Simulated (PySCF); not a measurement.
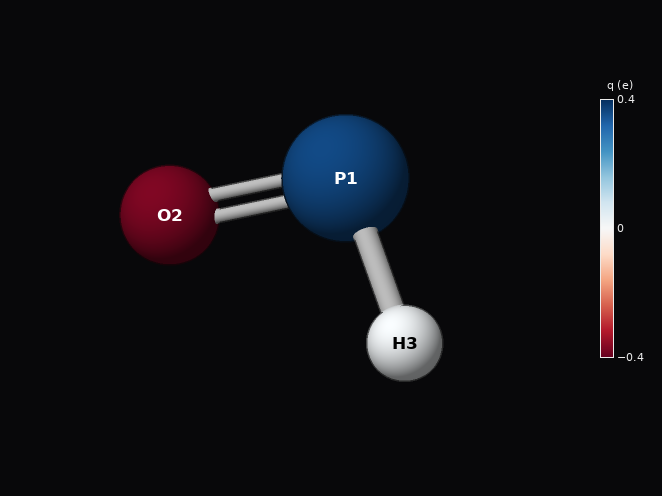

Atoms are coloured by their Mulliken charges. The geometry was computed by an optimisation with PBE0/def2-TZVP. Method: RKS-based PBE0, P def2-TZVP, O def2-TZVP, H def2-TZVP; non-relativistic; density fitting (PySCF 2.14.0).

Give the Mulliken charges atom by atom.

```json
{"atom": "P1", "value (e)": "0.36"}
{"atom": "O2", "value (e)": "−0.38"}
{"atom": "H3", "value (e)": "0.01"}
```

Mulliken values depend strongly on the basis set and can even reverse the polarity of a bond.

Run time: the PySCF run behind this (3 atoms in its input) took 9.5 s of wall time on 2 threads of Intel Xeon 6975P-C (Granite Rapids). The host was shared with other jobs.
